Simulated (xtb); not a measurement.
## C3H4ClSi (charge −1): single-point calculation

System: C3H4ClSi, charge −1.
Method: GFN2-xTB (xtb 6.7.1).

The geometry comes from this level: GFN2-xTB.

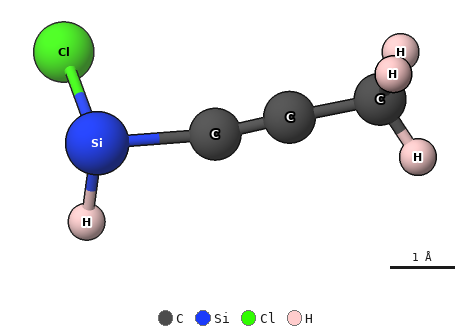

Figure 1. The structure (ball-and-stick view, seen at a tilt).

Input file (input.xyz):
```
9
C3H4ClSi
C      0.18522    -1.63389    -1.03074
C      0.15776    -0.46861    -0.15263
C      0.08752     0.48486     0.58665
Si     0.40571     2.01244     1.60479
Cl    -0.66499     3.54102     0.23718
H      1.21721    -1.93807    -1.23810
H     -0.30320    -1.40500    -1.98257
H     -0.33619    -2.48044    -0.57100
H     -0.74904     1.88770     2.54641
```

File detailed.inp:
```
$scc
   broydamp=1.0
$end
```

Launched with:
```bash
xtb input.xyz --input detailed.inp --sp -c -1 | tee out.txt
```

What the program printed:
```
* xtb version 6.7.1
   ID    Z sym.   atoms
    1    6 C      1-3
    2   14 Si     4
    3   17 Cl     5
    4    1 H      6-9

           -------------------------------------------------
          |                Calculation Setup                |
           -------------------------------------------------

          program call               : xtb input.xyz --input detailed.inp --sp -c -1
          coordinate file            : input.xyz
          omp threads                :                     1

           -------------------------------------------------
          |                 G F N 2 - x T B                 |
           -------------------------------------------------

      * Hamiltonian:
        H0-scaling (s, p, d)           1.850000    2.230000    2.230000
        zeta-weighting                 0.500000
      * Dispersion:
        s8                             2.700000
        a1                             0.520000
        a2                             5.000000
        s9                             5.000000
      * Repulsion:
        kExp                           1.500000    1.000000
        rExp                           1.000000
      * Coulomb:
        alpha                          2.000000
        third order                    shell-resolved
        anisotropic                    true
        a3                             3.000000
        a5                             4.000000
        cn-shift                       1.200000
        cn-exp                         4.000000
        max-rad                        5.000000

          ...................................................
          :                      SETUP                      :
          :.................................................:
          :  # basis functions                  36          :
          :  # atomic orbitals                  34          :
          :  # shells                           16          :
          :  # electrons                        28          :
          :  max. iterations                   250          :
          :  Hamiltonian                  GFN2-xTB          :
          :  restarted?                      false          :
          :  GBSA solvation                  false          :
          :  PC potential                    false          :
          :  electronic temp.          300.0000000     K    :
          :  accuracy                    1.0000000          :
          :  -> integral cutoff          0.2500000E+02      :
          :  -> integral neglect         0.1000000E-07      :
          :  -> SCF convergence          0.1000000E-05 Eh   :
          :  -> wf. convergence          0.1000000E-03 e    :
          :  Broyden damping             1.0000000          :
          :  net charge                         -1          :
          :  unpaired electrons                  0          :
          ...................................................

 iter      E             dE          RMSdq      gap      omega  full diag
   1    -14.9903813 -0.149904E+02  0.108E+01    2.54       0.0  T
   2    -14.4276717  0.562710E+00  0.906E+00    1.31       1.0  T
   3    -13.6266679  0.801004E+00  0.117E+01    3.02       1.0  T
   4    -14.9543645 -0.132770E+01  0.431E+00    2.84       1.0  T
   5    -15.0618761 -0.107512E+00  0.238E+00    2.58       1.0  T
   6    -15.0634535 -0.157742E-02  0.218E+00    2.62       1.0  T
   7    -15.0613732  0.208033E-02  0.124E+00    2.58       1.0  T
   8    -15.0671229 -0.574969E-02  0.225E-01    2.77       1.0  T
   9    -15.0673906 -0.267730E-03  0.102E-01    2.78       1.0  T
  10    -15.0674212 -0.305509E-04  0.303E-02    2.80       1.1  T
  11    -15.0674203  0.891608E-06  0.283E-02    2.80       1.2  T
  12    -15.0674224 -0.213343E-05  0.122E-02    2.80       2.7  T
  13    -15.0674228 -0.423387E-06  0.864E-03    2.80       3.9  T
  14    -15.0674233 -0.447637E-06  0.251E-03    2.80      13.3  T
  15    -15.0674233 -0.334829E-07  0.829E-04    2.80      40.2  T
  16    -15.0674233 -0.209766E-08  0.430E-04    2.80      77.5  T

   *** convergence criteria satisfied after 16 iterations ***

         #    Occupation            Energy/Eh            Energy/eV
      -------------------------------------------------------------
         1        2.0000           -0.8350432             -22.7227
       ...           ...                  ...                  ...
         8        2.0000           -0.2302207              -6.2646
         9        2.0000           -0.2283493              -6.2137
        10        2.0000           -0.2215129              -6.0277
        11        2.0000           -0.2165226              -5.8919
        12        2.0000           -0.2115180              -5.7557
        13        2.0000           -0.2063750              -5.6157
        14        2.0000           -0.1163486              -3.1660 (HOMO)
        15                         -0.0134006              -0.3646 (LUMO)
        16                         -0.0036108              -0.0983
        17                          0.0456532               1.2423
        18                          0.0533482               1.4517
        19                          0.1695134               4.6127
       ...                                ...                  ...
        34                          1.4847347              40.4017
      -------------------------------------------------------------
                  HL-Gap            0.1029480 Eh            2.8014 eV
             Fermi-level           -0.0648746 Eh           -1.7653 eV

 SCC (total)                   0 d,  0 h,  0 min,  0.020 sec
 SCC setup                      ...        0 min,  0.000 sec (  0.759%)
 Dispersion                     ...        0 min,  0.000 sec (  0.349%)
 classical contributions        ...        0 min,  0.000 sec (  0.117%)
 integral evaluation            ...        0 min,  0.002 sec ( 11.534%)
 iterations                     ...        0 min,  0.012 sec ( 61.173%)
 molecular gradient             ...        0 min,  0.005 sec ( 24.757%)
 printout                       ...        0 min,  0.000 sec (  1.189%)

         :::::::::::::::::::::::::::::::::::::::::::::::::::::
         ::                     SUMMARY                     ::
         :::::::::::::::::::::::::::::::::::::::::::::::::::::
         :: total energy             -14.868309900747 Eh    ::
         :: gradient norm              0.000501819743 Eh/a0 ::
         :: HOMO-LUMO gap              2.801356868407 eV    ::
         ::.................................................::
         :: SCC energy               -15.067421998246 Eh    ::
         :: -> isotropic ES            0.129454212169 Eh    ::
         :: -> anisotropic ES         -0.005773119628 Eh    ::
         :: -> anisotropic XC         -0.001651673336 Eh    ::
         :: -> dispersion             -0.006600256190 Eh    ::
         :: repulsion energy           0.199112097500 Eh    ::
         :: add. restraining           0.000000000000 Eh    ::
         :: total charge              -1.000000000000 e     ::
         :::::::::::::::::::::::::::::::::::::::::::::::::::::

           -------------------------------------------------
          |                Property Printout                |
           -------------------------------------------------

    * Orbital Energies and Occupations

         #    Occupation            Energy/Eh            Energy/eV
      -------------------------------------------------------------
         1        2.0000           -0.8350432             -22.7227
         2        2.0000           -0.4665308             -12.6949
         3        2.0000           -0.4444720             -12.0947
         4        2.0000           -0.4088952             -11.1266
         5        2.0000           -0.3560396              -9.6883
         6        2.0000           -0.3550662              -9.6618
         7        2.0000           -0.3422310              -9.3126
         8        2.0000           -0.2302207              -6.2646
         9        2.0000           -0.2283493              -6.2137
        10        2.0000           -0.2215129              -6.0277
        11        2.0000           -0.2165226              -5.8919
        12        2.0000           -0.2115180              -5.7557
        13        2.0000           -0.2063750              -5.6157
        14        2.0000           -0.1163486              -3.1660 (HOMO)
        15                         -0.0134006              -0.3646 (LUMO)
        16                         -0.0036108              -0.0983
        17                          0.0456532               1.2423
        18                          0.0533482               1.4517
        19                          0.1695134               4.6127
        20                          0.1968916               5.3577
        21                          0.2210013               6.0138
        22                          0.2542459               6.9184
        23                          0.2718545               7.3975
        24                          0.2734035               7.4397
        25                          0.2734191               7.4401
       ...                                ...                  ...
        34                          1.4847347              40.4017
      -------------------------------------------------------------
                  HL-Gap            0.1029480 Eh            2.8014 eV
             Fermi-level           -0.0648746 Eh           -1.7653 eV

     #   Z          covCN         q      C6AA      α(0)
     1   6 C        3.751    -0.060    21.715     6.646
     2   6 C        1.961    -0.110    34.114     9.432
     3   6 C        1.860    -0.170    36.029     9.696
     4  14 Si       2.546     0.237   187.534    30.034
     5  17 Cl       0.757    -0.716   123.689    17.012
     6   1 H        0.924    -0.000     3.066     2.738
     7   1 H        0.924     0.007     2.938     2.680
     8   1 H        0.924    -0.000     3.058     2.735
     9   1 H        0.908    -0.188     9.973     4.940

 Mol. C6AA /au·bohr⁶  :       2420.200067
 Mol. C8AA /au·bohr⁸  :      91162.896440
 Mol. α(0) /au        :         85.913076

Wiberg/Mayer (AO) data.
largest (>0.10) Wiberg bond orders for each atom

 ---------------------------------------------------------------------------
     #   Z sym  total        # sym  WBO       # sym  WBO       # sym  WBO
 ---------------------------------------------------------------------------
     1   6 C    3.993 --     2 C    1.036     8 H    0.974     7 H    0.974
                             6 H    0.974
     2   6 C    3.958 --     3 C    2.813     1 C    1.036
     3   6 C    3.878 --     2 C    2.813     4 Si   0.932
     4  14 Si   2.418 --     3 C    0.932     9 H    0.900     5 Cl   0.473
     5  17 Cl   0.516 --     4 Si   0.473
     6   1 H    1.000 --     1 C    0.974
     7   1 H    0.999 --     1 C    0.974
     8   1 H    0.999 --     1 C    0.974
     9   1 H    0.964 --     4 Si   0.900
 ---------------------------------------------------------------------------

Topologies differ in total number of bonds
Writing topology from bond orders to xtbtopo.mol

molecular dipole:
                 x           y           z       tot (Debye)
 q only:        1.261      -4.450      -0.574
   full:        0.307      -4.734      -1.219      12.449
molecular quadrupole (traceless):
                xx          xy          yy          xz          yz          zz
 q only:       15.830      11.613     -29.738       3.409      -4.707      13.908
  q+dip:       14.655       5.987     -26.909      -1.837      -5.006      12.254
   full:       13.480       4.430     -26.676      -1.507      -7.365      13.197

           -------------------------------------------------
          | TOTAL ENERGY              -14.868309900747 Eh   |
          | GRADIENT NORM               0.000501819743 Eh/α |
          | HOMO-LUMO GAP               2.801356868407 eV   |
           -------------------------------------------------

------------------------------------------------------------------------
------------------------------------------------------------------------
 total:
 *  cpu-time:     0 d,  0 h,  0 min,  0.042 sec
 * ratio c/w:     0.998 speedup
 SCF:
 *  cpu-time:     0 d,  0 h,  0 min,  0.020 sec
 * ratio c/w:     1.000 speedup
```

Standard error:
```
normal termination of xtb
```

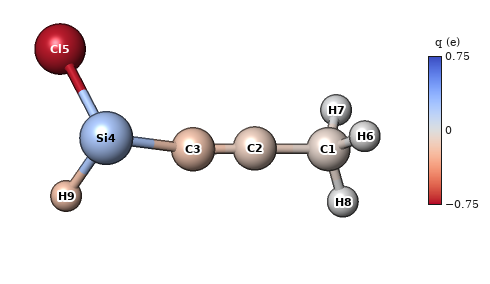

Figure 2. Mulliken charges, as the colour of each atom (ball-and-stick view, seen at a tilt; atoms are numbered from 1 in the order of the input). By element: C −0.17 to −0.06, Si +0.24, Cl −0.72 and H −0.19 to +0.01 e.

Key numbers:

- outcome: converged
- electrons treated: 28
- total energy: −14.868310 hartree
- dispersion energy: −0.006600 hartree
- basis functions: 36
- HOMO: −3.17 eV
- LUMO: −0.36 eV
- hardware: 1 thread of Intel Xeon @ 2.50GHz (Skylake/Cascade Lake), 189 GiB of memory available, shared host
- peak memory: 0.072 GiB
